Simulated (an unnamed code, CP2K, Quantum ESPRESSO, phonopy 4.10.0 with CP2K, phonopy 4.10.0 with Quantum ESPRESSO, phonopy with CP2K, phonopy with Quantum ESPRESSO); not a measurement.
# SnCl2 (P-3m1): what a setting does to phonons from forces

Which setting is enough for the force constants of SnCl2 (P-3m1)?

Method: DFT LDA, scalar-relativistic, plane waves, JTH PAW pseudopotentials (first level), in Quantum ESPRESSO 7.5.

### Step 1. Starting point

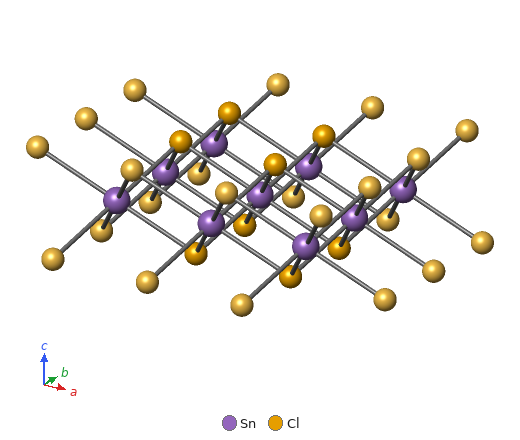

Start, viewed slightly off an axis; tin purple, chlorine orange. 2×2×1 cells are drawn. Some periodic images of atoms are drawn too.

The cell holds 3 atoms: 1 Sn and 2 Cl. Its edges and angles: a = 4.050 Å, b = 4.050 Å, c = 20.000 Å, α = 90.0°, β = 90.0°, γ = 120.0°. Vacuum lies along c.

As a file:

```cif
data_structure
_symmetry_space_group_name_H-M 'P 1'
_symmetry_Int_Tables_number 1
_cell_length_a 4.0500
_cell_length_b 4.0500
_cell_length_c 20.0000
_cell_angle_alpha 90.000
_cell_angle_beta 90.000
_cell_angle_gamma 120.000
_cell_volume 284.10
loop_
_atom_site_label
_atom_site_type_symbol
_atom_site_fract_x
_atom_site_fract_y
_atom_site_fract_z
_atom_site_occupancy
Sn1 Sn 0.00000 0.00000 0.50000 1
Cl2 Cl 0.33333 0.66667 0.56750 1
Cl3 Cl 0.66667 0.33333 0.43250 1
```

### Step 2. A probe with smearing

A cheap run with smearing and empty bands tells whether the crystal has a gap, which sets the smearing width and the k meshes later on.

This step: DFT LDA, scalar-relativistic, plane waves, PAW; PAW set soft_1 (unnamed code).

input.yaml reads:

```yaml
crystal:
  lattice:
    - [4.05, 0.0, 0.0]
    - [-2.025, 3.5074, 0.0]
    - [0.0, 0.0, 20.0]
  atoms:
    - { symbol: Sn, position: [0.0, 0.0, 0.5] }
    - { symbol: Cl, position: [0.333333, 0.666667, 0.5675] }
    - { symbol: Cl, position: [0.666667, 0.333333, 0.4325] }
kpoints:
  mp_grid: { grid: [6, 6, 1] }
hamiltonian:
  xc: lda
  pseudopotentials: { kind: paw, paw: { folder: soft_1 }, xc_functional: pbe }
scf:
  occupations: { method: gaussian, width: 0.1 }
output:
  forces: true
  stress: true
  eigenvalues: true
```

Command:

```console
$ dft run input.yaml --threads 4 --pin off --max-ram 9216MiB --backend cpu --events-out ev --progress --plain --runs-dir out
```

Numbers of over 12 decimals in the logs are rounded to 6 here.

The log of the run:

```text
Warning: the atoms were moved onto the symmetric positions of the space group found under crystal.symmetry.tolerance 1.0e-5 (fractional; no operation is sought that the atoms, as they stand in a round, miss by more than twice it, and no atom is moved by as much as it), and the run uses the moved positions. Before a round's move an operation carried an atom to 4.05e-6 Å from where it should land, the largest such dist [...]
Engine: dft, x86_64-unknown-linux-gnu
Pseudopotentials: kind: paw
Pseudopotential: Sn, paw, valence charge 14, recommended cutoff 420 eV (normal), soft_1/Sn.paw
Pseudopotential: Cl, paw, valence charge 7, recommended cutoff 420 eV (normal), soft_1/Cl.paw
Functional definition: SPW92
  exchange = slater_x
  correlation = pw_c
Crystal: 3 atoms, lattice volume = 284.099 Å³
Basis set: ecut = 420 eV, 5539 PW (Γ)
Bands: 18, of which v1, the nominal top of the filled ones, is band 14 counted from 1 (13 counted from 0)
[...]
E_core_change = 0.805875  (= ΣΔE_core)
  E_smearing   = -0.000000  (= −TS)
  E_closure    = -0.000000  (closes the sum)
  Σ components = -7970.148475   (vs F -7970.148475, Δ=0.00e0)
--- Forces (eV/Å), atoms counted from 1 ---
  atom   1  Sn     0.00000000     0.00000000     0.00000000
  atom   2  Cl     0.00000000    -0.00000000     0.90866532
  atom   3  Cl    -0.00000000     0.00000000    -0.90866532
  max |Σ_I F_I| component: 3.70e-17 eV/Å
--- Stress (GPa, compression-positive) ---
        1.849636       0.000000       0.000000
        0.000000       1.849636       0.000000
        0.000000       0.000000       1.384240
  P = ⅓ Tr σ = 1.6945 GPa (16.945 kbar)
--- Band table (eV; the first three rows and the last of 7) ---
  k-point 0: bands = [... 10 lower, -5.9572, -5.9572, -5.5905, -4.1454, -1.2888, 0.7362, 0.7362, 2.5876]
  k-point 1: bands = [... 10 lower, -6.1895, -5.7658, -5.5435, -3.5920, -0.6398, 0.5950, 1.1251, 2.9354]
  k-point 2: bands = [... 10 lower, -6.4105, -5.7331, -5.5765, -3.3713, -0.1719, 1.7326, 1.7852, 3.3443]
  k-point 6: bands = [... 10 lower, -7.1025, -5.6412, -5.6412, -2.8746, 1.6703, 1.7270, 1.7270, 4.0210]
[key lines of the parts left out:]
SCF converged after 7 iterations
Free energy (F): -7970.148475 eV
Fermi energy:    -2.079548 eV
```

It took 1.5 s on 4 threads of Intel Xeon at 2.70GHz, shared host; peak memory 0.48 GiB; 4 s of CPU time.

Numbers from this step:

| Property | Result |
| --- | --- |
| gap on the k-mesh | 1.586 eV |
| area per atom | 4.735 Å² |

A gap of 1.6 eV opens on this mesh, so the crystal is taken as an insulator.

### Step 3. The level's own cell, Quantum ESPRESSO LDA

A level has its own equilibrium cell, which is sought here; levels that aren't relaxed below take the first one's cell. Plane waves with JTH PAW potentials: the basis doesn't move with the atoms and converges with the cutoff.

This step: DFT LDA, scalar-relativistic, plane waves, JTH PAW pseudopotentials (Quantum ESPRESSO 7.5).

relax.py reads:

```python
import os
import numpy as np
from ase.io import read, write
from ase.calculators.espresso import Espresso, EspressoProfile
from ase.constraints import FixSymmetry
from ase.optimize import BFGS
from ase.filters import FrechetCellFilter

def calculator(label):
    return Espresso(profile=EspressoProfile(command='mpirun -n 4 pw.x -nk 4', pseudo_dir=os.path.abspath('pseudo')), directory=label,
                    pseudopotentials={'Sn': 'Sn.upf', 'Cl': 'Cl.upf'}, kpts=(6, 6, 1),
                    input_data=dict(ecutwfc=54.0, ecutrho=270.0, occupations='smearing', smearing='gaussian', degauss=0.002, conv_thr=1e-10,
                                    mixing_beta=0.7, electron_maxstep=200, tprnfor=True, tstress=True, disk_io='none'))

atoms = read('POSCAR')
atoms.set_constraint(FixSymmetry(atoms, symprec=1e-3))
atoms.calc = calculator('relax')
opt = BFGS(FrechetCellFilter(atoms, mask=[1, 1, 0, 0, 0, 1]), trajectory='relax.traj')
if not opt.run(fmax=0.002, steps=80):
    raise RuntimeError('relaxation not converged')
print('cell', atoms.cell.cellpar().round(4), 'volume per atom', round(atoms.get_volume() / len(atoms), 4))
```

POSCAR reads:

```
Sn Cl
 1.0000000000000000
     4.0499999999999998    0.0000000000000000    0.0000000000000000
    -2.0249999999999999    3.5074000000000001    0.0000000000000000
     0.0000000000000000    0.0000000000000000   20.0000000000000000
 Sn  Cl 
   1   2
Direct
  0.0000000000000000  0.0000000000000000  0.5000000000000000
  0.3333330000000000  0.6666670000000000  0.5675000000000000
  0.6666670000000000  0.3333330000000000  0.4325000000000001
```

Command:

```console
$ python relax.py
```

The log of the run:

```text
[banners, grids, parts of the stress and lines that vanish by symmetry left out]
[clock times left out]
Step          Energy          fmax
BFGS:    0    -7956.828504        1.066695
BFGS:    1    -7956.880920        0.874419
BFGS:    2    -7957.008549        0.146102
BFGS:    3    -7957.011391        0.070344
[...]
BFGS:   10    -7957.014936        0.002398
BFGS:   11    -7957.014966        0.000150
cell [  4.117   4.117  20.     90.     90.    120.   ] volume per atom 97.8588
```

The steps of the relaxation:

| step | energy less that of the first step (eV) | largest force (eV/Å) | volume (Å³) |
| --- | --- | --- | --- |
| 1 | 0.0000 | 0.9128 | 284.10 |
| 2 | -0.0524 | 0.7677 | 287.00 |
| 3 | -0.1800 | 0.1461 | 301.31 |
| 4 | -0.1829 | 0.0703 | 303.19 |
| 5 | -0.1832 | 0.0550 | 303.41 |
| 6 | -0.1838 | 0.0310 | 303.36 |
| 7 | -0.1847 | 0.0036 | 302.44 |
| 8 | -0.1858 | 0.0389 | 299.82 |
| 9 | -0.1864 | 0.0441 | 296.26 |
| 10 | -0.1864 | 0.0184 | 293.79 |
| 11 | -0.1864 | 0.0024 | 293.48 |
| 12 | -0.1865 | 0.0002 | 293.58 |

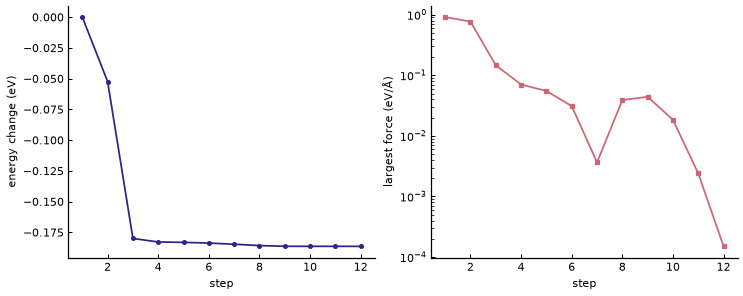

Energy and largest force along the relaxation.

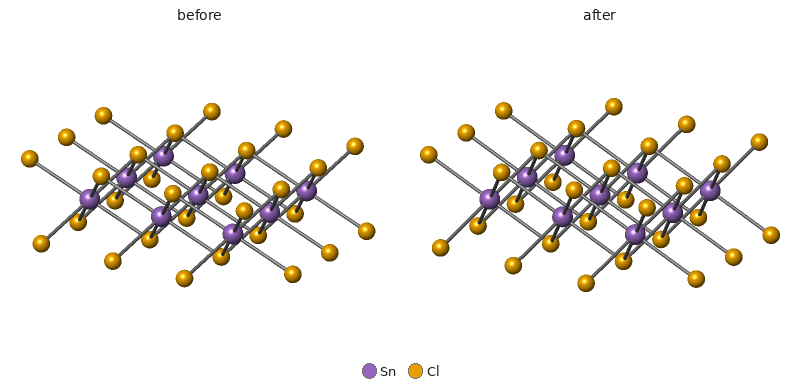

Before and after, at one scale.

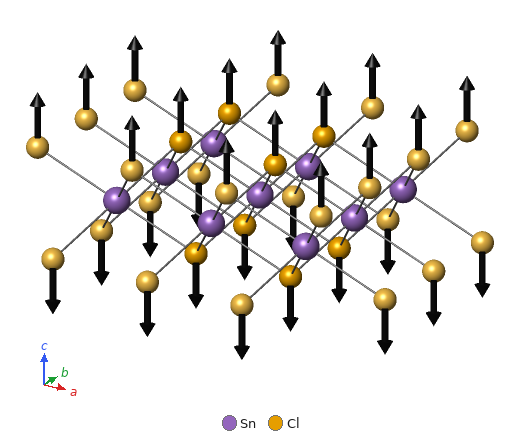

Displacements in the relaxation, exaggerated, measured against the changing cell; the longest in the cell stands for 0.15 Å. 2×2×1 cells are drawn. Some periodic images of atoms are drawn too.

| cell as run | before | after | change |
| --- | --- | --- | --- |
| a (Å) | 4.050 | 4.117 | +1.7 % |
| b (Å) | 4.050 | 4.117 | +1.7 % |

The atoms that moved most (Å, along periodic axes as changes of fractional coordinates times the final cell, across vacuum about the mean position):

| atom | dx | dy | dz | length |
| --- | --- | --- | --- | --- |
| Cl2 | 0.000 | 0.000 | 0.152 | 0.152 |
| Cl3 | 0.000 | 0.000 | -0.152 | 0.152 |

Final coordinates:

```
Sn Cl
1.0
     4.11699    0.00000    0.00000
    -2.05850    3.56542    0.00000
     0.00000    0.00000   20.00000
Sn Cl
1 2
Direct
  0.00000 0.00000 0.50000
  0.33333 0.66667 0.57508
  0.66667 0.33333 0.42492
```

Numbers from this step:

```
area per atom : 4.893 Å²
```

The cutoff is raised for this step, since the stress converges more slowly than the forces and a low one would shrink the cell.

### Step 4. Displaced cells, Quantum ESPRESSO LDA (own cell)

At the zone centre all cells move alike, so single atoms of the unit cell are moved, by 0.02 Å along the few directions that symmetry leaves unlike. A plane-wave run of another program serves as the yardstick of the series.

forces.py reads:

```python
import os
import numpy as np
from ase.io import read, write
from ase.calculators.espresso import Espresso, EspressoProfile
from glob import glob

def calculator(label):
    return Espresso(profile=EspressoProfile(command='mpirun -n 4 pw.x -nk 4', pseudo_dir=os.path.abspath('pseudo')), directory=label,
                    pseudopotentials={'Sn': 'Sn.upf', 'Cl': 'Cl.upf'}, kpts=(6, 6, 1),
                    input_data=dict(ecutwfc=40.0, ecutrho=200.0, occupations='smearing', smearing='gaussian', degauss=0.002, conv_thr=1e-10,
                                    mixing_beta=0.7, electron_maxstep=200, tprnfor=True, tstress=False, disk_io='none'))

forces = []
for name in sorted(glob('POSCAR-*')):
    atoms = read(name, format='vasp')
    atoms.calc = calculator(name.replace('POSCAR', 'disp'))
    forces.append(atoms.get_forces())
    print(name, 'energy', round(atoms.get_potential_energy(), 6), 'eV  largest force', round(float(abs(forces[-1]).max()), 5), 'eV/A', flush=True)
np.save('forces.npy', np.array(forces))
```

POSCAR reads:

```
Sn Cl
 1.0000000000000000
     4.1169945937395873    0.0000000000000000    0.0000000000000000
    -2.0584972968697937    3.5654219054216765    0.0000000000000000
     0.0000000000000000    0.0000000000000000   20.0000000000000000
 Sn  Cl 
   1   2
Direct
  0.0000000000000000  0.0000000000000000  0.5000000000000000
  0.3333333333333333  0.6666666666666666  0.5750763000000000
  0.6666666666666665  0.3333333333333333  0.4249237000000000
```

displace.py reads:

```python
import phonopy
from phonopy.interface.calculator import read_crystal_structure, write_supercells_with_displacements

cell, info = read_crystal_structure('POSCAR', interface_mode='vasp')
ph = phonopy.Phonopy(cell, supercell_matrix=[1, 1, 1], primitive_matrix='P')
ph.generate_displacements(distance=0.02, is_diagonal=False)
write_supercells_with_displacements('vasp', ph.supercell, ph.supercells_with_displacements)
ph.save('phonopy_disp.yaml')
print(len(ph.supercells_with_displacements), 'displaced supercells of', len(ph.supercell), 'atoms')
```

Command:

```console
$ python displace.py
$ python forces.py
```

The log of the run:

```text
POSCAR-001 energy -7956.993116 eV  largest force 0.01771 eV/A
POSCAR-002 energy -7956.991824 eV  largest force 0.14689 eV/A
POSCAR-003 energy -7956.992949 eV  largest force 0.03459 eV/A
POSCAR-004 energy -7956.99253 eV  largest force 0.0772 eV/A
POSCAR-005 energy -7956.992496 eV  largest force 0.07935 eV/A
```

The largest force components lie between 0.018 and 0.15 eV/Å. The forces are taken at 40 Ry, well under the cutoff of the relaxation, so they carry a larger basis error.

### Step 5. Force constants by phonopy, Quantum ESPRESSO LDA (own cell)

Forces over shifts give the constants, symmetry fills in the rest, and the drift of the forces is removed so that the acoustic modes vanish at Γ.

phonons.py reads:

```python
import numpy as np
import phonopy

ph = phonopy.load('phonopy_disp.yaml', produce_fc=False, is_nac=False)
f = np.load('forces.npy')
ph.forces = f - f.mean(axis=1, keepdims=True)
ph.produce_force_constants()
ph.symmetrize_force_constants()
ph.run_qpoints([[0, 0, 0]])
print('THz', np.round(ph.qpoints.frequencies[0], 3))
ph.set_irreps([0, 0, 0], degeneracy_tolerance=0.05)
ph.show_irreps()
```

Command:

```console
$ python phonons.py
```

The log of the run:

```text
THz [-0.    -0.     0.     2.201  2.201  4.566  4.566  5.371  6.35 ]

-------------------------------
  Irreducible representations
-------------------------------
q-point: [0. 0. 0.]
Point group: -3m
Point group at q-point: -3m

Original rotation matrices:

     1         2         3         4         5         6
 --------  --------  --------  --------  --------  --------
  1  0  0  -1  0  0   0 -1  0   0  1  0  -1  1  0   1 -1  0
  0  1  0   0 -1  0   1 -1  0  -1  1  0  -1  0  0   1  0  0
  0  0  1   0  0 -1   0  0  1   0  0 -1   0  0  1   0  0 -1

     7         8         9        10        11        12
 --------  --------  --------  --------  --------  --------
  0  1  0   0 -1  0   1 -1  0  -1  1  0  -1  0  0   1  0  0
  1  0  0  -1  0  0   0 -1  0   0  1  0  -1  1  0   1 -1  0
  0  0 -1   0  0  1   0  0 -1   0  0  1   0  0 -1   0  0  1

Transformation matrix:

 1.000 -0.000  0.000
 0.000  1.000  0.000
 0.000  0.000  1.000

Rotation matrices after transformation matrix:

     E         i        C3        S6        C3        S6
 --------  --------  --------  --------  --------  --------
  1  0  0  -1  0  0   0 -1  0   0  1  0  -1  1  0   1 -1  0
  0  1  0   0 -1  0   1 -1  0  -1  1  0  -1  0  0   1  0  0
  0  0  1   0  0 -1   0  0  1   0  0 -1   0  0  1   0  0 -1

    C2'       sgd       C2'       sgd       C2'       sgd
 --------  --------  --------  --------  --------  --------
  0  1  0   0 -1  0   1 -1  0  -1  1  0  -1  0  0   1  0  0
  1  0  0  -1  0  0   0 -1  0   0  1  0  -1  1  0   1 -1  0
  0  0 -1   0  0  1   0  0 -1   0  0  1   0  0 -1   0  0  1

Character table:

  1 (  -0.000): Not found. Try adjusting tolerance value in IRREPS.
    ( 3,   0.0) ( 3, 180.0) ( 0,   0.0) ( 0,   0.0) ( 0,   0.0) ( 0,   0.0)
    ( 1, 180.0) ( 1,   0.0) ( 1, 180.0) ( 1,   0.0) ( 1, 180.0) ( 1,   0.0)

  4 (   2.201): Eu
    ( 2,   0.0) ( 2, 180.0) ( 1, 180.0) ( 1,   0.0) ( 1, 180.0) ( 1,   0.0)
    ( 0,   0.0) ( 0,   0.0) ( 0,   0.0) ( 0,   0.0) ( 0,   0.0) ( 0,   0.0)

  6 (   4.566): Eg
    ( 2,   0.0) ( 2,   0.0) ( 1, 180.0) ( 1, 180.0) ( 1, 180.0) ( 1, 180.0)
    ( 0,   0.0) ( 0,   0.0) ( 0,   0.0) ( 0,   0.0) ( 0,   0.0) ( 0,   0.0)

  8 (   5.371): A1g
    ( 1,   0.0) ( 1,   0.0) ( 1,   0.0) ( 1,   0.0) ( 1,   0.0) ( 1,   0.0)
    ( 1,   0.0) ( 1,   0.0) ( 1,   0.0) ( 1,   0.0) ( 1,   0.0) ( 1,   0.0)

  9 (   6.350): A2u
    ( 1,   0.0) ( 1, 180.0) ( 1,   0.0) ( 1, 180.0) ( 1,   0.0) ( 1, 180.0)
    ( 1, 180.0) ( 1,   0.0) ( 1, 180.0) ( 1,   0.0) ( 1, 180.0) ( 1,   0.0)
```

Numbers from this step:

```
highest optical zone-centre mode (no LO-TO term) : 211.8 cm⁻¹
lowest optical zone-centre mode                  : 73.42 cm⁻¹
```

No LO-TO term; unit eigenvectors of the mass-weighted matrix. The modes at Γ (shares of kinetic energy by element, %):

| mode | frequency (cm⁻¹) | Sn % | Cl % |
| --- | --- | --- | --- |
| 1 | 0.0 | 63 | 37 |
| 2 | 0.0 | 63 | 37 |
| 3 | 0.0 | 63 | 37 |
| 4 | 73.4 | 37 | 63 |
| 5 | 73.4 | 37 | 63 |
| 6 | 152.3 | 0 | 100 |
| 7 | 152.3 | 0 | 100 |
| 8 | 179.2 | 0 | 100 |
| 9 | 211.8 | 37 | 63 |

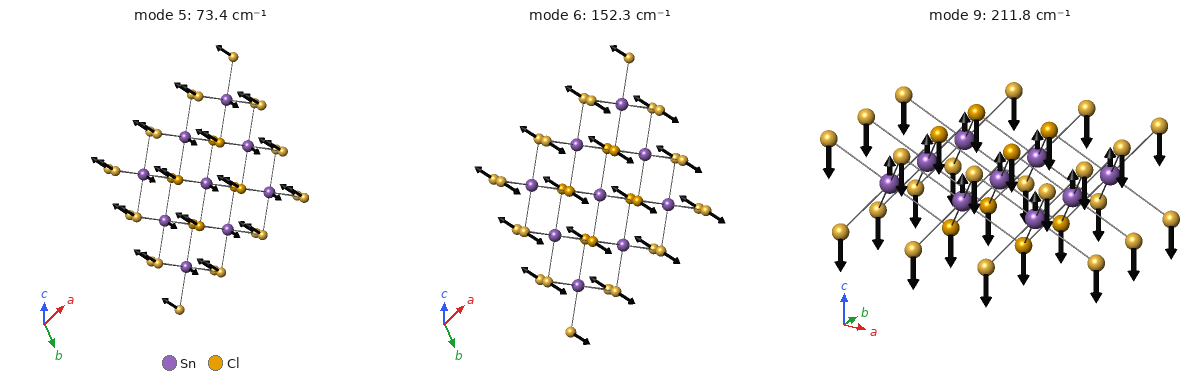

Displacement patterns of modes 5, 6 and 9 at Γ; arrows are exaggerated. 2×2×1 cells are drawn. Some periodic images of atoms are drawn too.

The lowest optical mode at Γ lies at 73 cm⁻¹.

### Step 6. Displaced cells, k mesh 8×8×1

Forces are sums over the zone, so the k mesh is scanned at a fixed cell. Gaussian orbitals (DZVP-MOLOPT-SR-GTH) carry the states and a plane-wave grid the density; both limit the forces.

This step: DFT LDA, Gaussian and plane waves, DZVP-MOLOPT-SR-GTH basis, GTH pseudopotentials (CP2K 2026.2).

forces.py reads:

```python
import os
import numpy as np
from ase.io import read, write
from ase.units import Rydberg
from ase.calculators.cp2k import CP2K
from glob import glob

INP = '''&FORCE_EVAL
 &DFT
  &XC
   &XC_FUNCTIONAL PADE
   &END
  &END
  &MGRID
   REL_CUTOFF 60
  &END
  &QS
   EPS_DEFAULT 1E-12
  &END
  &KPOINTS
   SCHEME MONKHORST-PACK 8 8 1
   GAMMA_CENTERED T
  &END
  &SCF
   EPS_SCF 2E-8
   SCF_GUESS ATOMIC
   ADDED_MOS 8
   &DIAGONALIZATION
   &END
   &MIXING
    METHOD BROYDEN_MIXING
    ALPHA 0.2
    NBUFFER 10
   &END
   &SMEAR
    METHOD FERMI_DIRAC
    ELECTRONIC_TEMPERATURE 300
   &END
  &END
 &END
&END'''

def calculator(label):
    return CP2K(command='mpirun -n 4 cp2k.psmp -s', label=label, xc=None, basis_set='DZVP-MOLOPT-SR-GTH', basis_set_file='BASIS_MOLOPT',
                potential_file='GTH_POTENTIALS', pseudo_potential='GTH-PADE', cutoff=800 * Rydberg, max_scf=200,
                stress_tensor=False, print_level='MEDIUM', inp=INP)

forces = []
for name in sorted(glob('POSCAR-*')):
    atoms = read(name, format='vasp')
    atoms.calc = calculator(name.replace('POSCAR', 'disp'))
    forces.append(atoms.get_forces())
    print(name, 'energy', round(atoms.get_potential_energy(), 6), 'eV  largest force', round(float(abs(forces[-1]).max()), 5), 'eV/A', flush=True)
    atoms.calc.close()
np.save('forces.npy', np.array(forces))
```

POSCAR is that of step 4.

displace.py is that of step 4.

Command:

```console
$ python displace.py
$ python forces.py
```

The log of the run:

```text
POSCAR-001 energy -914.533092 eV  largest force 0.0622 eV/A
POSCAR-002 energy -914.531766 eV  largest force 0.15206 eV/A
POSCAR-003 energy -914.532928 eV  largest force 0.06269 eV/A
POSCAR-004 energy -914.533712 eV  largest force 0.07602 eV/A
POSCAR-005 energy -914.531244 eV  largest force 0.14267 eV/A
```

The largest force components lie between 0.062 and 0.15 eV/Å.

### Step 7. Force constants by phonopy, k mesh 8×8×1

phonons.py is that of step 5.

Command:

```console
$ python phonons.py
```

The log of the run:

```text
THz [-0.    -0.     0.     2.315  2.315  4.628  4.628  5.436  6.47 ]

-------------------------------
  Irreducible representations
-------------------------------
q-point: [0. 0. 0.]
Point group: -3m
Point group at q-point: -3m

Original rotation matrices:

     1         2         3         4         5         6
 --------  --------  --------  --------  --------  --------
  1  0  0  -1  0  0   0 -1  0   0  1  0  -1  1  0   1 -1  0
  0  1  0   0 -1  0   1 -1  0  -1  1  0  -1  0  0   1  0  0
  0  0  1   0  0 -1   0  0  1   0  0 -1   0  0  1   0  0 -1

     7         8         9        10        11        12
 --------  --------  --------  --------  --------  --------
[...]
Transformation matrix:

 1.000 -0.000  0.000
 0.000  1.000  0.000
 0.000  0.000  1.000

Rotation matrices after transformation matrix:

     E         i        C3        S6        C3        S6
 --------  --------  --------  --------  --------  --------
[...]
C2'       sgd       C2'       sgd       C2'       sgd
 --------  --------  --------  --------  --------  --------
[...]
1  0  0  -1  0  0   0 -1  0   0  1  0  -1  1  0   1 -1  0
  0  0 -1   0  0  1   0  0 -1   0  0  1   0  0 -1   0  0  1

Character table:

  1 (  -0.000): Not found. Try adjusting tolerance value in IRREPS.
    ( 3,   0.0) ( 3, 180.0) ( 0,   0.0) ( 0,   0.0) ( 0,   0.0) ( 0,   0.0)
    ( 1, 180.0) ( 1,   0.0) ( 1, 180.0) ( 1,   0.0) ( 1, 180.0) ( 1,   0.0)

  4 (   2.315): Eu
    ( 2,   0.0) ( 2, 180.0) ( 1, 180.0) ( 1,   0.0) ( 1, 180.0) ( 1,   0.0)
[...]
6 (   4.628): Eg
[...]
8 (   5.436): A1g
[...]
9 (   6.470): A2u
    ( 1,   0.0) ( 1, 180.0) ( 1,   0.0) ( 1, 180.0) ( 1,   0.0) ( 1, 180.0)
    ( 1, 180.0) ( 1,   0.0) ( 1, 180.0) ( 1,   0.0) ( 1, 180.0) ( 1,   0.0)
```

The highest optical mode goes from 212 cm⁻¹ in the first run to 216 cm⁻¹ in the same cell.

### Step 8. The two compared: Quantum ESPRESSO LDA JTH PAW 40 (own cell) and CP2K LDA DZVP-MOLOPT-SR-GTH 800, k 8x8x1

Modes are matched by rank at each shared wavevector, so modes of unlike symmetry can be paired where their order differs.

Worked out from the results:

- root-mean-square difference: 3.11 cm⁻¹
- largest difference: 3.98 cm⁻¹

Mode numbers are those of the first run; the acoustic modes at Γ are left out. Frequencies side by side, by row:

| q (reciprocal lattice) | mode | Quantum ESPRESSO LDA JTH PAW 40 (own cell) (cm⁻¹) | CP2K LDA DZVP-MOLOPT-SR-GTH 800, k 8x8x1 (cm⁻¹) |
| --- | --- | --- | --- |
| 0 0 0 | 4 | 73.42 | 77.23 |
| 0 0 0 | 5 | 73.42 | 77.23 |
| 0 0 0 | 6 | 152.3 | 154.4 |
| 0 0 0 | 7 | 152.3 | 154.4 |
| 0 0 0 | 8 | 179.2 | 181.3 |
| 0 0 0 | 9 | 211.8 | 215.8 |

The largest difference on the solved modes is 4.0 cm⁻¹, 1.9 % of the first level's highest frequency, between 212 and 216 cm⁻¹ as paired by rank.

[end of part 1 of 2]

[Host names and launcher messages were left out of these logs when they were recorded.]

[Logs are printed without paths, hosts, clocks, repeated set-up lines and the standing remarks that a program may print on its own settings, such as how far it seeks lower states.]

[Hosts, paths, dates, database ids (printed as entryN), source tags and the programs' standing remarks are cut or masked in the printed files.]
